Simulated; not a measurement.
**Single-point calculation of LuScI$_{2}$O$_{2}$**

- system: LuScI$_{2}$O$_{2}$ (12 atoms in the cell)
- method: DFT, PBE, plane waves, PAW, no spin polarisation

Some settings of this run were made unusual or wrong on purpose.

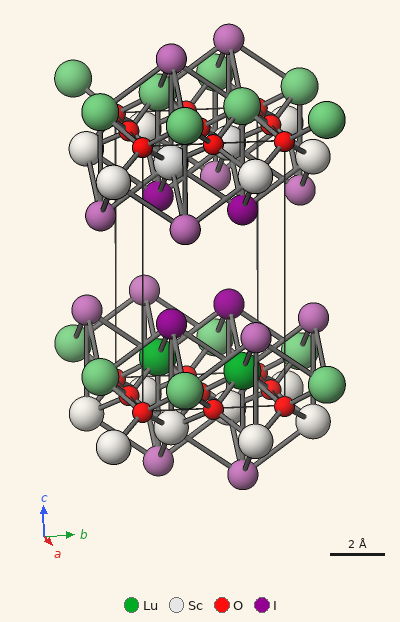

**Figure 1.** The structure as given in the input (ball-and-stick view of the cell of the calculation, seen slightly off an axis; neighbours outside the cell are drawn fainter).

**Input file**
```yaml
crystal:
  lattice:
    - [3.8089773032, -3.80892339, -0.0085026251]
    - [3.8091420863, 3.8090881731, -0.008036845]
    - [-0.0219771708, 0.0006189152, 10.1513465005]
  atoms:
    - { symbol: Lu, position: [0.2508668134, 0.2493472243, 0.1036658829] }
    - { symbol: Lu, position: [0.7508353477, 0.7493775796, 0.1036494404] }
    - { symbol: Sc, position: [0.7492590513, 0.2475149816, 0.901422711] }
    - { symbol: Sc, position: [0.2492192538, 0.7474713723, 0.9014194583] }
    - { symbol: O, position: [0.5002698322, 0.4987983934, -0.0045051274] }
    - { symbol: O, position: [0.0002699156, -0.0011789447, -0.0045092788] }
    - { symbol: O, position: [0.0001077096, 0.4987351983, -0.0044999027] }
    - { symbol: O, position: [0.5001046498, -0.0012729388, -0.004544504] }
    - { symbol: I, position: [0.7511080578, 0.7524364515, 0.712271438] }
    - { symbol: I, position: [0.2510686144, 0.2524548699, 0.7122609628] }
    - { symbol: I, position: [0.7519148084, 0.2505110071, 0.292829041] }
    - { symbol: I, position: [0.2519179432, 0.7505290586, 0.2928241624] }
basis:
  ecutwfc: "50 eV"
kpoints:
  mp_grid: { grid: [4, 4, 2] }
hamiltonian:
  xc: pbe
scf:
  occupations: { method: gaussian, width: 0.02 }
  max_iter: 50
output:
  forces: true
  eigenvalues: true
  stress: true
```

Run on 8 threads of Arm Neoverse V1, 24 GiB of memory available, shared host.

Run as:
```bash
dft run input.yaml --threads 8 --pin off --max-ram 14336MiB --backend cpu --events-out ev --progress --plain --runs-dir out
```

**Log**
```
Warning: basis.ecutwfc = 50 eV is below the records' recommended 420 eV, and the density's cutoff is lower with it unless basis.ecutrho_ratio is high enough to keep the records' density cutoff: compare with a run at a higher cutoff
Engine: dft, aarch64-unknown-linux-gnu
Pseudopotentials: kind: paw
Pseudopotential: Lu, paw, valence charge 25, recommended cutoff 420 eV (normal), Lu.paw
Pseudopotential: Sc, paw, valence charge 11, recommended cutoff 420 eV (normal), Sc.paw
Pseudopotential: O, paw, valence charge 6, recommended cutoff 420 eV (normal), O.paw
Pseudopotential: I, paw, valence charge 17, recommended cutoff 420 eV (normal), I.paw
Functional definition: PBE
  parameter kappa = 0.804
  parameter beta = 0.06672455060314922
  exchange = pbe_x(kappa = kappa, mu = beta*pi^2/3)
  correlation = pbe_c(beta = beta)
Crystal: 12 atoms, lattice volume = 294.565 Å³
Basis set: ecut = 50 eV, 239 PW (Γ), exchange–correlation on 30×30×48 points (8 copies of the dense FFT grid, shifted against one another)
Bands: 99, of which v1, the nominal top of the filled ones, is band 82 counted from 1 (81 counted from 0)
Symmetry: 1 space group operations
Space group: P1 (ITA 1), of the structure as read, at distance tolerance 6.7e-5 Å
k-points: 20 of 32 (time reversal used)
Non-local potential: Lu, projectors of the file, l = 0: 3, l = 1: 2, l = 2: 2, l = 3: 3
Non-local potential: Sc, projectors of the file, l = 0: 3, l = 1: 2, l = 2: 3, l = 3: 1
Non-local potential: O, projectors of the file, l = 0: 2, l = 1: 2, l = 2: 1
Non-local potential: I, projectors of the file, l = 0: 2, l = 1: 2, l = 2: 2, l = 3: 2
PAW form: soft (Blöchl's): semilocal exchange-correlation on the pseudo side does not see the compensation charge
PAW one-centre angular grid: Lu, 590 points (default); XC on 64 Gauss nodes
PAW one-centre angular grid: Sc, 590 points (default); XC on 64 Gauss nodes
PAW one-centre angular grid: O, 110 points (default); XC on 64 Gauss nodes
PAW one-centre angular grid: I, 590 points (default); XC on 64 Gauss nodes
Initial density: superposition of atomic densities (neutral atoms: chi_scale 0, normalization atom), corrected by the library's trained network
Initial wavefunctions: pseudopotential atomic-orbital guess
Functional: x = pbe(κ = 0.804, μ = 0.2195149727645171), c = pbe(β = 0.06672455060314922)
SCF iter   1: F=—  HF=-62730.397053 eV  |F-HF|=—  |Δ(HF+E_count)|=         —  Δρ=1.81e0  dr2=9.55e3  ethr=1.77e-3  ⟨swp⟩=1.0  Hψ=4730  notcnv=0
preconditioner: auto → LDOS  [insulator: Δε(μ)=0.057 eV  Ē_g=13.575 eV  σ=0.020 eV  W_gap=0.74  n_scr=66 (ndim 8)  ℏωp=27.0 eV  f_vac=0.279  D(μ)=6.41/eV (n_scr^D=38)  ε∞_Penn≈5.0  β→1.0]
SCF iter   2: F=—  HF=-55050.121684 eV  |F-HF|=—  |Δ(HF+E_count)|=    7.68e3  Δρ=1.96e-1  dr2=2.14e2  ethr=1.77e-3  ⟨swp⟩=18.4  Hψ=17254  notcnv=0  defer=189
SCF iter   3: F=—  HF=-54955.857164 eV  |F-HF|=—  |Δ(HF+E_count)|=    9.43e1  Δρ=5.58e-2  dr2=2.79e1  ethr=1.77e-3  ⟨swp⟩=12.6  Hψ=8269  notcnv=0  defer=159
automatic band count: iteration 3 solves 98 bands in place of 99: the levels show a gap, and the empty bands left out lie too high to hold charge; the band table lists the bands solved (type scf.n_extra_bands for more)
SCF iter   4: F=—  HF=-54952.161573 eV  |F-HF|=—  |Δ(HF+E_count)|=    3.70e0  Δρ=1.59e-2  dr2=2.32e0  ethr=1.77e-3  ⟨swp⟩=7.8  Hψ=4703  notcnv=0  defer=167
SCF iter   5: F=—  HF=-54951.767992 eV  |F-HF|=—  |Δ(HF+E_count)|=   3.94e-1  Δρ=4.94e-3  dr2=2.00e-1  ethr=1.42e-3  ⟨swp⟩=1.0  Hψ=4730  notcnv=0
automatic band count: iteration 5 solves 99 bands in place of 98: the levels no longer show a gap clear of their residuals, so the SCF keeps every band
SCF iter   6: F=—  HF=-54951.737854 eV  |F-HF|=—  |Δ(HF+E_count)|=   3.01e-2  Δρ=1.94e-3  dr2=1.03e-1  ethr=1.22e-4  ⟨swp⟩=2.0  Hψ=2959  notcnv=0  defer=198
SCF iter   7: F=—  HF=-54951.734023 eV  |F-HF|=—  |Δ(HF+E_count)|=   3.83e-3  Δρ=1.16e-3  dr2=1.29e-2  ethr=6.25e-5  ⟨swp⟩=1.8  Hψ=1816  notcnv=0  defer=199
SCF iter   8: F=—  HF=-54951.731355 eV  |F-HF|=—  |Δ(HF+E_count)|=   2.67e-3  Δρ=3.08e-4  dr2=1.42e-3  ethr=7.89e-6  ⟨swp⟩=2.0  Hψ=2512  notcnv=0  defer=199
SCF iter   9: F=—  HF=-54951.731215 eV  |F-HF|=—  |Δ(HF+E_count)|=   1.40e-4  Δρ=1.25e-4  dr2=2.31e-4  ethr=8.64e-7  ⟨swp⟩=1.9  Hψ=2308  notcnv=0  defer=199
SCF iter  10: F=—  HF=-54951.731179 eV  |F-HF|=—  |Δ(HF+E_count)|=   3.61e-5  Δρ=4.84e-5  dr2=2.51e-5  ethr=1.41e-7  ⟨swp⟩=2.0  Hψ=2640  notcnv=0  defer=199
SCF iter  11: F=—  HF=-54951.720113 eV  |F-HF|=—  |Δ(HF+E_count)|=   1.11e-2  Δρ=2.21e-4  dr2=3.59e-4  ethr=1.53e-8  ⟨swp⟩=4.0  Hψ=5190  notcnv=0  defer=199
SCF iter  12: F=—  HF=-54951.720105 eV  |F-HF|=—  |Δ(HF+E_count)|=   8.38e-6  Δρ=1.82e-4  dr2=2.29e-4  ethr=1.53e-8  ⟨swp⟩=1.1  Hψ=1818  notcnv=0  defer=199
SCF iter  13: F=—  HF=-54951.720091 eV  |F-HF|=—  |Δ(HF+E_count)|=   1.41e-5  Δρ=4.19e-5  dr2=1.46e-5  ethr=1.53e-8  ⟨swp⟩=2.0  Hψ=2769  notcnv=0  defer=199
SCF iter  14: F=—  HF=-54951.720090 eV  |F-HF|=—  |Δ(HF+E_count)|=   6.19e-7  Δρ=1.55e-5  dr2=1.87e-6  ethr=8.90e-9  ⟨swp⟩=1.0  Hψ=1803  notcnv=0  defer=199
SCF iter  15: F=-54951.720090 eV  HF=-54951.720090 eV  |F-HF|=4.76e-8  |Δ(HF+E_count)|=   1.83e-7  Δρ=2.23e-6  dr2=5.76e-8  ethr=6.10e-11  ⟨swp⟩=9.0  Hψ=8509  notcnv=0
SCF 1 converged in 15 iterations: F = -54951.720090 eV  dr2 = 5.76e-8
  greatest PAW one-centre occupation: 1.213 electrons in one spin orbital (limit 2), on the Sc atom at site 3 (counted from 0), in its partial waves of l = 1
```

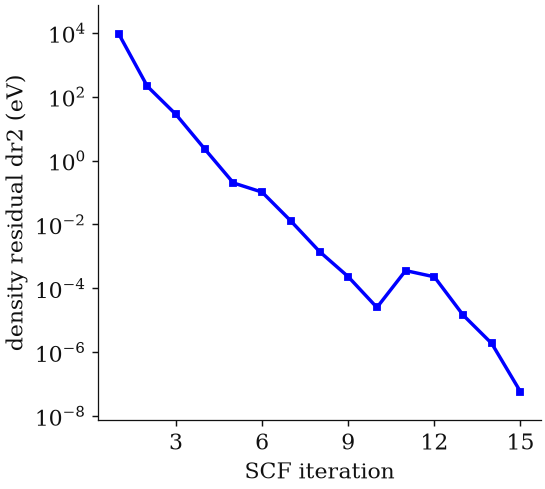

**Figure 2.** Convergence of the self-consistent field: density residual dr2 against the SCF iteration. The residual comes down, with one marked jump up, by a factor of about 15, at step 11.

```
SCF converged after 15 iterations
Free energy (F): -54951.720090 eV
Harris-Foulkes:  -54951.720090 eV  (|F-HF|=4.76e-8)
Internal energy: -54951.716776 eV  (E = F + TS)
E sigma→0 (E₀):  -54951.718433 eV
Entropy (-TS):   -0.003314 eV (-0.276 meV/atom)
Fermi energy:    18.020330 eV
--- Per-component energies (eV) ---
  E_band       = -2099.724312
  E_kinetic    = 4233.240538
  E_local      = -17330.185061  (includes V_loc(G=0)·N_el)
  E_nonlocal   = 56.504518
  E_hartree    = 6870.196801
  E_xc         = -2174.346664
  E_vxc        = -2619.616258  (∫ρ·V_xc dr)
  E_paw        = -34495.208752  (= ΣΔE_a)
  E_vpaw       = -182.810422  (= ΣTr[D̂ρ^β])
  E_aug_tail   = 2.752956  (compensation charges beyond the density's cutoff)
  E_ewald      = -12114.671112
  E_smearing   = -0.003314  (= −TS)
  E_closure    = 0.000000  (closes the sum)
  Σ components = -54951.720090   (vs F -54951.720090, Δ=0.00e0)
--- Forces (eV/Å), atoms counted from 1 ---
  atom   1  Lu     0.03044995     0.02350538    26.78979301
  atom   2  Lu     0.04162322     0.06117679    26.79631083
  atom   3  Sc    -0.06252921    -0.04734839     8.28527015
  atom   4  Sc    -0.05889440    -0.04684678     8.28500393
  atom   5  O     -0.11759596    -0.09626340    -8.63652890
  atom   6  O     -0.11244831    -0.10206862    -8.63295043
  atom   7  O     -0.09526745    -0.09933987    -8.99256899
  atom   8  O     -0.09242674    -0.06882987    -8.99440875
  atom   9  I      0.28648654     0.17233665    14.63580492
  atom  10  I      0.28311633     0.18250905    14.63022347
  atom  11  I     -0.09006191    -0.00320689   -32.03989250
  atom  12  I     -0.03612477     0.02188195   -32.04473840
  max |Σ_I F_I| component: 8.13e-2 eV/Å
--- Stress (GPa, compression-positive) ---
     -346.095874      -0.027565      -1.250291
       -0.027565    -343.063241      -0.485377
       -1.250291      -0.485377    -352.278487
  P = ⅓ Tr σ = -347.1459 GPa (-3471.459 kbar)
--- Band table (eV; the first three rows and the last of 20) ---
  k-point 0: bands = ["-139.9166", "-122.9036", "-83.9429", "-83.9310", "-81.6828", "-78.4940", "-69.0063", "-69.0011", "-61.9648", "-57.5742", "-53.0950", "-53.0904", "-48.8974", "-46.9653", "-22.2029", "-22.1978", "-21.4741", "-21.1270", "-21.1200", "-20.9188", "-20.3911", "-19.7444", "-18.7999", "-18.2241", "-18.2238", "-17.2235", "-16.5855", "-15.9668", "-15.9609", "-14.7563", "-14.7494", "-11.1985", "-10.6007", "-10.5835", "-9.8321", "-8.9179", "-8.9136", "-7.6124", "-7.6102", "-6.0871", "-5.8079", "-5.8049", "-5.4053", "-3.7947", "-2.7618", "-2.3244", "-1.5570", "-0.5768", "-0.5558", "0.3668", "2.0361", "2.0371", "3.4392", "5.3293", "6.1466", "8.1050", "8.1099", "9.1630", "11.1292", "11.3532", "12.1617", "13.3255", "13.3263", "13.3338", "13.5468", "13.5484", "13.6572", "13.6666", "14.7616", "15.0405", "15.1044", "15.1082", "15.4569", "15.5451", "15.5748", "15.7117", "15.7793", "16.1257", "16.7659", "16.8467", "17.0384", "17.1758", "18.2309", "18.3236", "18.6177", "18.6212", "18.8233", "19.8094", "19.8220", "20.8758", "21.6327", "21.6377", "21.6606", "22.0852", "23.0388", "23.3824", "24.6386", "25.4896", "25.8056"]
  k-point 1: bands = ["-136.9686", "-114.5955", "-82.7096", "-81.5380", "-80.8521", "-70.8881", "-63.6894", "-63.6835", "-61.3037", "-54.4127", "-52.2522", "-51.4467", "-47.3980", "-41.8543", "-21.5598", "-21.3291", "-20.8348", "-20.7878", "-20.7869", "-20.0557", "-19.9414", "-18.4247", "-18.4140", "-18.1798", "-18.0373", "-14.8526", "-14.8467", "-12.8708", "-12.8661", "-12.3901", "-12.3363", "-10.8437", "-9.9583", "-8.9371", "-8.0733", "-7.2699", "-6.6200", "-6.1868", "-5.3348", "-5.3271", "-5.2630", "-3.5501", "-3.5460", "-3.5085", "-1.5964", "-1.4042", "-0.1949", "0.5292", "3.9039", "5.0944", "5.5117", "5.9512", "7.5150", "7.5183", "7.5751", "10.7332", "11.3431", "11.3611", "11.5811", "12.6554", "12.6999", "12.8750", "12.9402", "13.9844", "14.9083", "15.2497", "15.3130", "15.3209", "15.8049", "16.0428", "16.1115", "16.1670", "16.8832", "17.1767", "17.6668", "18.0677", "18.0747", "18.0836", "18.1625", "18.7468", "19.2898", "19.6343", "19.7691", "20.6417", "20.6521", "20.7613", "20.7786", "21.0976", "21.9687", "21.9799", "22.8257", "22.8290", "23.0647", "23.1193", "23.3941", "23.4314", "24.0331", "24.8074", "26.4397"]
  k-point 2: bands = ["-132.8610", "-130.2398", "-80.4131", "-79.0911", "-78.6696", "-77.9393", "-76.0880", "-73.9544", "-60.1102", "-58.7422", "-51.6895", "-50.9716", "-50.1189", "-47.9015", "-21.3735", "-20.9306", "-20.6019", "-20.3237", "-20.1824", "-19.8291", "-19.3004", "-19.1958", "-18.6297", "-18.3575", "-18.2541", "-17.9642", "-17.7159", "-17.3105", "-16.9123", "-15.0574", "-13.2124", "-12.6850", "-10.6140", "-10.3370", "-9.1133", "-8.7646", "-8.1610", "-8.1316", "-7.0871", "-6.5097", "-6.0072", "-5.9094", "-5.5076", "-4.2537", "-3.2620", "-2.4025", "-2.1758", "-0.9340", "-0.3025", "2.0444", "3.0767", "4.3739", "4.7524", "7.0821", "9.2151", "9.3784", "10.1926", "10.6806", "10.8523", "10.9456", "12.1384", "12.4699", "12.7732", "13.0770", "13.2622", "14.6151", "14.7102", "14.7249", "15.0277", "15.3664", "15.4179", "15.4649", "15.6009", "15.8858", "15.9822", "16.4555", "16.7253", "16.9018", "16.9449", "17.1975", "17.3917", "17.7553", "17.9029", "18.0290", "18.2090", "18.5099", "18.9581", "19.2815", "20.2505", "20.7368", "21.2976", "21.4999", "21.8089", "22.0968", "22.9085", "23.5780", "23.7056", "23.7888", "24.1235"]
  k-point 19: bands = ["-132.4471", "-132.4459", "-81.1526", "-81.1499", "-78.9009", "-78.8948", "-75.5366", "-75.5334", "-59.7887", "-59.7886", "-51.1678", "-51.1661", "-50.3314", "-50.3308", "-20.7834", "-20.7758", "-20.4717", "-20.4704", "-20.4479", "-20.4463", "-19.8341", "-19.8282", "-18.5369", "-18.5213", "-18.4065", "-18.4014", "-18.2266", "-18.2238", "-17.1066", "-17.1055", "-12.6396", "-12.6325", "-11.7899", "-11.7856", "-9.5961", "-9.5925", "-9.4402", "-9.4383", "-7.6264", "-7.6229", "-5.8705", "-5.8617", "-5.0970", "-5.0937", "-3.7493", "-3.7324", "-2.7406", "-2.7133", "-0.7109", "-0.7086", "6.3248", "6.3316", "9.1396", "9.1468", "9.7145", "9.7254", "10.1144", "10.1171", "11.2939", "11.2990", "11.8728", "11.8740", "12.7354", "12.7408", "13.2469", "13.2519", "13.9997", "14.0061", "15.1117", "15.1142", "15.3930", "15.3935", "16.1389", "16.1434", "16.4631", "16.4685", "16.9040", "16.9059", "17.3933", "17.3991", "17.4353", "17.4377", "17.5103", "17.5183", "18.9176", "18.9227", "19.3609", "19.3879", "19.4845", "19.5074", "20.1532", "20.1551", "21.1515", "21.1525", "22.1060", "22.1064", "22.6082", "22.6086", "23.2735"]
```

**What the run reported**

```json
{"quantity": "outcome", "value": "converged"}
{"quantity": "electrons treated", "value": "164"}
{"quantity": "free energy", "value": "−54951.7201 eV"}
{"quantity": "Fermi energy", "value": "18.020 eV"}
{"quantity": "gap on the k-point mesh", "value": "none (metallic)"}
{"quantity": "largest force (length of the vector)", "value": "32.045 eV/Å"}
{"quantity": "wall time", "value": "2.1 s (CPU time 15 s)"}
{"quantity": "peak memory", "value": "0.51 GiB"}
```

**Diagnosis**

The input was spoiled on purpose: a cutoff far too low (`basis.ecutwfc`). The plane-wave basis is far from complete, so energies, forces and above all the stress are wrong. The run converged all the same; its numbers are those of the faulty input and shouldn't be used. Notes on the run: the cutoff is below the recommended one.
